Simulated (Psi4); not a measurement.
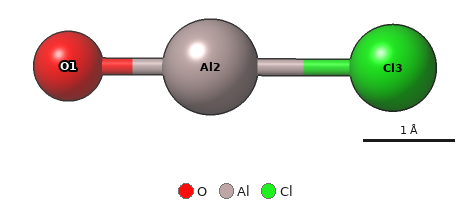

The structure (ball-and-stick view, seen on its broad side; atoms are numbered from 1 in the order of the input). Sticks mark near contacts.

Single-point calculation of AlClO

System: AlClO, SMILES [O]=[Al][Cl].
Method: CCSD(T)/6-31G*, RHF (Psi4 1.11).

The geometry comes from this level: GFN2-xTB.

## Input (calc.py)
```python
import psi4

psi4.set_memory(1600000000)
psi4.set_num_threads(1)
psi4.core.set_output_file('psi4.out', False)

mol = psi4.geometry("""
0 1
O      0.107470     1.694260     0.245960
Al     0.009340     0.147220     0.021380
Cl    -0.116820    -1.841490    -0.267330
symmetry c1
no_reorient
no_com
""")

psi4.set_options({
    'basis': '6-31G*',
    'scf_type': 'direct',
    'd_convergence': 0.001,
    'maxiter': 100,
})

E = psi4.energy('ccsd(t)')
print(f'ccsd(t) energy: {E:.10f} Eh')
for k, v in sorted(psi4.core.scalar_variables().items()):
    print(f'{k:45s} {v:18.10f}')
```

Launched with:
```bash
python calc.py
```

## Log
```
=> Loading Basis Set <=

    Name: 6-31G*
    Role: ORBITAL
    Keyword: BASIS

         ---------------------------------------------------------
                                   SCF
                              RHF Reference
                        1 Threads,   1525 MiB Core
         ---------------------------------------------------------

  ==> Geometry <==

    Molecular point group: c1
    Full point group: C1

    Geometry (in Angstrom), charge = 0, multiplicity = 1:

       Center              X                  Y                   Z               Mass
    ------------   -----------------  -----------------  -----------------  -----------------
         O            0.107470000000     1.694260000000     0.245960000000    15.994914619570
         AL           0.009340000000     0.147220000000     0.021380000000    26.981538530000
         CL          -0.116820000000    -1.841490000000    -0.267330000000    34.968852682000

  Running in c1 symmetry.

  Rotational constants: A = 5667845881.74858  B =      0.09962  C =      0.09962 [cm^-1]
  Rotational constants: A = 169917744845458.43750  B =   2986.44702  C =   2986.44702 [MHz]
  Nuclear repulsion =  113.321164787344259

  Charge       = 0
  Multiplicity = 1
  Electrons    = 38
  Nalpha       = 19
  Nbeta        = 19

  ==> Algorithm <==

  SCF Algorithm Type is DIRECT.
  DIIS enabled.
  MOM disabled.
  Fractional occupation disabled.
  Guess Type is SAD.
  Energy threshold   = 1.00e-08
  Density threshold  = 1.00e-03
  Integral threshold = 1.00e-12

  ==> Primary Basis <==

  Basis Set: 6-31G*
    Blend: 6-31G*
    Number of shells: 22
    Number of basis functions: 53
    Number of Cartesian functions: 53
    Spherical Harmonics?: false
    Max angular momentum: 2

   => Loading Basis Set <=

    Name: (6-31G* AUX)
    Role: JKFIT
    Keyword: DF_BASIS_SCF

  Starting with a DF guess...

  ==> Integral Setup <==

  DFHelper Memory: AOs need 0.008 GiB; user supplied 1.118 GiB.
  SCF_SUBTYPE=INCORE selected. In-core MEM_DF algorithm will be used.
  Using in-core AOs.

  ==> MemDFJK: Density-Fitted J/K Matrices <==

    J tasked:                   Yes
    K tasked:                   Yes
    wK tasked:                   No
    Memory [MiB]:              1144
    Algorithm:                 Core
    Schwarz Cutoff:           1E-12
    Mask sparsity (%):       3.2752
    Fitting Condition:        1E-10

   => Auxiliary Basis Set <=

  Basis Set: (6-31G* AUX)
    Blend: CC-PVDZ-JKFIT
    Number of shells: 96
    Number of basis functions: 341
    Number of Cartesian functions: 341
    Spherical Harmonics?: false
    Max angular momentum: 3

  Minimum eigenvalue in the overlap matrix is 7.2694493969E-03.
  Reciprocal condition number of the overlap matrix is 1.4011694461E-03.
    Using symmetric orthogonalization.

  ==> Pre-Iterations <==

  SCF Guess: Superposition of Atomic Densities via on-the-fly atomic UHF (no occupation information).

   -------------------------
    Irrep   Nso     Nmo
   -------------------------
     A         53      53
   -------------------------
    Total      53      53
   -------------------------

  ==> Iterations <==

                           Total Energy        Delta E     RMS |[F,P]|

   @DF-RHF iter SAD:  -775.37293968496294   -7.75373e+02   0.00000e+00
   @DF-RHF iter   1:  -776.04582219264637   -6.72883e-01   1.32484e-02 DIIS/ADIIS
   @DF-RHF iter   2:  -775.93386493264268    1.11957e-01   1.68091e-02 DIIS/ADIIS
   @DF-RHF iter   3:  -776.27683401273032   -3.42969e-01   6.87847e-04 DIIS/ADIIS
   @DF-RHF iter   4:  -776.27776096086257   -9.26948e-04   2.29554e-04 DIIS/ADIIS
   @DF-RHF iter   5:  -776.27784870747337   -8.77466e-05   6.28117e-05 DIIS
   @DF-RHF iter   6:  -776.27786039680791   -1.16893e-05   1.39227e-05 DIIS
   @DF-RHF iter   7:  -776.27786163976168   -1.24295e-06   5.32902e-06 DIIS
   @DF-RHF iter   8:  -776.27786185604725   -2.16286e-07   2.45324e-06 DIIS
   @DF-RHF iter   9:  -776.27786191429141   -5.82442e-08   6.87905e-07 DIIS
   @DF-RHF iter  10:  -776.27786191810196   -3.81056e-09   1.07897e-07 DIIS

  DF guess converged.

  ==> DirectJK: Integral-Direct J/K Matrices <==

    J tasked:                  Yes
    K tasked:                  Yes
    wK tasked:                  No
    Integrals threads:           1
    Screening Type:           CSAM
    Screening Cutoff:        1E-12
    Incremental Fock:           No

   @RHF iter  11:  -776.27811401648421   -7.76278e+02   1.41568e-05 DIIS
   @RHF iter  12:  -776.27811443212215   -4.15638e-07   3.45222e-06 DIIS
   @RHF iter  13:  -776.27811445647126   -2.43491e-08   1.90696e-06 DIIS
   @RHF iter  14:  -776.27811446157671   -5.10545e-09   7.60758e-07 DIIS
  Energy and wave function converged.

  ==> Post-Iterations <==

    Orbital Energies [Eh]
    ---------------------

    Doubly Occupied:

       1A   -104.868923     2A    -58.516762     3A    -20.490869
       4A    -10.605208     5A     -8.073824     6A     -8.071631
       7A     -8.071631     8A     -4.946081     9A     -3.259641
      10A     -3.259641    11A     -3.258550    12A     -1.175328
      13A     -1.142685    14A     -0.610264    15A     -0.529936
      16A     -0.529936    17A     -0.461364    18A     -0.413518
      19A     -0.413518

    Virtual:

      20A      0.018766    21A      0.086705    22A      0.086705
      23A      0.185965    24A      0.264703    25A      0.284294
      26A      0.284294    27A      0.455834    28A      0.607999
      29A      0.607999    30A      0.630798    31A      0.630798
      32A      0.668548    33A      0.688747    34A      0.688747
      35A      0.717324    36A      1.100988    37A      1.100988
      38A      1.125294    39A      1.228486    40A      1.228486
      41A      1.351176    42A      1.351176    43A      1.396679
      44A      1.601405    45A      1.698118    46A      2.192836
      47A      2.192836    48A      2.368971    49A      2.408340
      50A      2.408340    51A      2.948817    52A      4.196693
      53A      4.695303

    Final Occupation by Irrep:
              A
    DOCC [    19 ]
    NA   [    19 ]
    NB   [    19 ]

  @RHF Final Energy:  -776.27811446157671

   => Energetics <=

    Nuclear Repulsion Energy =            113.3211647873442587
    One-Electron Energy =               -1301.7997669137685079
    Two-Electron Energy =                 412.2004876648475147
    Total Energy =                       -776.2781144615767062

Computation Completed

Properties will be evaluated at   0.000000,   0.000000,   0.000000 [a0]

Properties computed using the SCF density matrix

 Multipole Moments:

 ------------------------------------------------------------------------------------
     Multipole            Electronic (a.u.)      Nuclear  (a.u.)        Total (a.u.)
 ------------------------------------------------------------------------------------

 L = 1.  Multiply by 2.5417464519 to convert [e a0] to [Debye]
 Dipole X            :          1.7936393           -1.8987212           -0.1050819
 Dipole Y            :         28.2715551          -29.9283296           -1.6567745
 Dipole Z            :          4.1039598           -4.3444615           -0.2405017
 Magnitude           :                                                    1.6774341

 ------------------------------------------------------------------------------------

	total time  =          1 seconds =       0.02 minutes
 MINTS: Wrapper to libmints.

   Calculation information:
      Number of threads:                 1
      Number of atoms:                   3
      Number of AO shells:              22
      Number of SO shells:              22
      Number of primitives:             69
      Number of atomic orbitals:        53
      Number of basis functions:        53

      Number of irreps:                  1
      Integral cutoff                 1.00e-12
      Number of functions per irrep: [  53 ]

 OEINTS: Overlap, kinetic, potential, dipole, and quadrupole integrals
         stored in file 35.

      Computing two-electron integrals...done
      Computed 876562 non-zero two-electron integrals.
        Stored in file 33.

	Wfn Parameters:
	--------------------
	Wavefunction         = CCSD_T
	Number of irreps     = 1
	Number of MOs        = 53
	Number of active MOs = 53
	AO-Basis             = NONE
	Semicanonical        = false
	Reference            = RHF
	Print Level          = 1

	IRREP	# MOs	# FZDC	# DOCC	# SOCC	# VIRT	# FZVR
	-----	-----	------	------	------	------	------
	 A	   53	    0	    19	    0	    34	    0
	Transforming integrals...
	IWL integrals will be deleted.
	(OO|OO)...
	Presorting SO-basis two-electron integrals.
	Sorting File: SO Ints (nn|nn) nbuckets = 1
	Constructing frozen core operators
	Starting first half-transformation.
	Sorting half-transformed integrals.
	First half integral transformation complete.
	Starting second half-transformation.
	Two-electron integral transformation complete.
	(OO|OV)...
	Starting second half-transformation.
	Two-electron integral transformation complete.
	(OO|VV)...
	Starting second half-transformation.
	Two-electron integral transformation complete.
	(OV|OO)...
	Starting first half-transformation.
	Sorting half-transformed integrals.
	First half integral transformation complete.
	Starting second half-transformation.
	Two-electron integral transformation complete.
	(OV|OV)...
	Starting second half-transformation.
	Two-electron integral transformation complete.
	(OV|VV)...
	Starting second half-transformation.
	Two-electron integral transformation complete.
	(VV|OO)...
	Starting first half-transformation.
	Sorting half-transformed integrals.
	First half integral transformation complete.
	Starting second half-transformation.
	Two-electron integral transformation complete.
	(VV|OV)...
	Starting second half-transformation.
	Two-electron integral transformation complete.
	(VV|VV)...
	Starting second half-transformation.
	Two-electron integral transformation complete.
	Frozen core energy     =      0.00000000000000

	Size of irrep 0 of <ab|cd> integrals:      1.336 (MW) /     10.691 (MB)
	Total:                                     1.336 (MW) /     10.691 (MB)

	Size of irrep 0 of <ia|bc> integrals:      0.747 (MW) /      5.974 (MB)
	Total:                                     0.747 (MW) /      5.974 (MB)

	Size of irrep 0 of tijab amplitudes:       0.417 (MW) /      3.339 (MB)
	Total:                                     0.417 (MW) /      3.339 (MB)

	Nuclear Rep. energy          =    113.32116478734426
	SCF energy                   =   -776.27811446157671
	One-electron energy          =  -1301.79987182958530
	Two-electron energy          =    412.20059257951988
	Reference energy             =   -776.27811446272108

	total time  =          1 seconds =       0.02 minutes
            **************************
            *                        *
            *        CCENERGY        *
            *                        *
            **************************

    Nuclear Rep. energy (wfn)     =  113.321164787344259
    SCF energy          (wfn)     = -776.278114461576706
    Reference energy    (file100) = -776.278114462721078

    Input parameters:
    -----------------
    Wave function   =     CCSD_T
    Reference wfn   =     RHF
    Brueckner       =     No
    Memory (Mbytes) =     1600.0
    Maxiter         =    100
    R_Convergence   =     1.0e-07
    E_Convergence   =     1.0e-06
    Restart         =     Yes
    DIIS            =     Yes
    AO Basis        =     NONE
    ABCD            =     NEW
    Cache Level     =     2
    Cache Type      =     LOW
    Print Level     =     1
    Num. of threads =     1
    # Amps to Print =     10
    Print MP2 Amps? =     No
    Analyze T2 Amps =     No
    Print Pair Ener =     No
    Local CC        =     No
    SCS-MP2         =     False
    SCSN-MP2        =     False
    SCS-CCSD        =     False

MP2 correlation energy -0.4013590338214612
                Solving CC Amplitude Equations
                ------------------------------
  Iter             Energy              RMS        T1Diag      D1Diag    New D1Diag    D2Diag
  ----     ---------------------    ---------   ----------  ----------  ----------   --------
     0        -0.401359033821461    0.000e+00    0.000000    0.000000    0.000000    0.140186
     1        -0.388944951410150    1.115e-01    0.015518    0.054793    0.054793    0.127383
     2        -0.402206020861433    6.235e-02    0.012607    0.044626    0.044626    0.140238
     3        -0.407315408331981    2.135e-02    0.016121    0.059043    0.059043    0.146957
     4        -0.407251715500412    5.811e-03    0.017183    0.063414    0.063414    0.149182
     5        -0.407109318127545    2.275e-03    0.017387    0.065156    0.065156    0.149689
     6        -0.407149569522783    9.725e-04    0.017513    0.066136    0.066136    0.150086
     7        -0.407145074889161    5.000e-04    0.017549    0.066755    0.066755    0.150187
     8        -0.407135949179181    2.091e-04    0.017550    0.067024    0.067024    0.150241
     9        -0.407144115421051    7.847e-05    0.017554    0.067138    0.067138    0.150273
    10        -0.407141409662881    2.707e-05    0.017553    0.067158    0.067158    0.150277
    11        -0.407141352836242    1.082e-05    0.017552    0.067160    0.067160    0.150279
    12        -0.407141314467373    3.128e-06    0.017552    0.067162    0.067162    0.150280
    13        -0.407141257083544    1.075e-06    0.017552    0.067162    0.067162    0.150280
    14        -0.407141273927698    3.306e-07    0.017552    0.067162    0.067162    0.150280
    15        -0.407141285425688    1.180e-07    0.017552    0.067162    0.067162    0.150280
    16        -0.407141281677330    3.598e-08    0.017552    0.067162    0.067162    0.150280

    Iterations converged.

    Largest TIA Amplitudes:
             16   0         0.0573351490
             17   1        -0.0456294104
             18   2        -0.0456294104
             18   1         0.0246898294
             17   2        -0.0246898294
             13   0         0.0232729942
             16   4        -0.0199670956
             17   5        -0.0161333478
             18   6        -0.0161333478
             14   1        -0.0120639518

    Largest TIjAb Amplitudes:
     16  16   0   0        -0.0387177423
     17  17   1   1        -0.0381922961
     18  18   2   2        -0.0381922961
     17  17  21  21        -0.0285568453
     18  18  22  22        -0.0285568453
     14  14  16  16        -0.0281164853
     14  14  17  17        -0.0281164853
     15  15  16  16        -0.0281164853
     15  15  17  17        -0.0281164853
     16  17   0   1         0.0271982751

    SCF energy       (wfn)                    = -776.278114461576706
    Reference energy (file100)                = -776.278114462721078

    Opposite-spin MP2 correlation energy      =   -0.290506946574413
    Same-spin MP2 correlation energy          =   -0.110852087247048
    Singles MP2 correlation energy            =   -0.000000000000000
    MP2 correlation energy                    =   -0.401359033821461
      * MP2 total energy                      = -776.679473496542528

    Opposite-spin CCSD correlation energy     =   -0.311707253198087
    Same-spin CCSD correlation energy         =   -0.095434028479243
    Singles CCSD correlation energy           =    0.000000000000000
    CCSD correlation energy                   =   -0.407141281677330
      * CCSD total energy                     = -776.685255744398432

            **************************
            *                        *
            *        CCTRIPLES       *
            *                        *
            **************************

    Wave function   =    CCSD_T
    Reference wfn   =      RHF

    Nuclear Rep. energy (wfn)                =  113.321164787344259
    SCF energy          (wfn)                = -776.278114461576706
    Reference energy    (file100)            = -776.278114462721078
    CCSD energy         (file100)            =   -0.407141281677330
    Total CCSD energy   (file100)            = -776.685255744398432

    Number of ijk index combinations:             1330
    Approx. words needed per explicit thread:          157216
    Number of threads for explicit ijk threading:    1

    MKL num_threads set to 1 for explicit threading.

    (T) energy                                =   -0.013802101268985
      * CCSD(T) total energy                  = -776.699057845667426
```

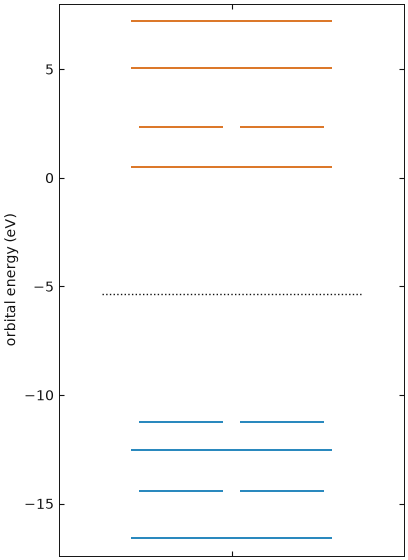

Orbital energies near the frontier (SCF reference); the dotted line parts filled from empty levels, and levels within 0.02 eV of each other stand side by side. Highest filled −11.25 eV, lowest empty 0.51 eV, 11.76 eV apart.

## Results in brief

| quantity | value |
| --- | --- |
| outcome | converged |
| total energy | −776.699058 hartree |
| SCF energy | −776.278114 hartree |
| MP2 energy | −776.679473 hartree |
| CCSD energy | −776.685256 hartree |
| correlation energy | −0.420943 hartree |
| (T) correction | −0.013802 hartree |
| basis functions | 53 |
| T1 diagnostic | 0.018 |
| HOMO of the SCF reference | −11.25 eV |
| LUMO of the SCF reference | 0.51 eV |
| hardware | 1 thread of Intel Xeon (Sapphire Rapids), 64 GiB of memory available, shared host |
| wall time | 17 s |
| peak memory | 0.28 GiB |

## Remarks

Settings chosen away from the usual ones: d_convergence set to 0.001. These settings are looser than, or depart from, a standard set-up, so the numbers are not reference values for this system.
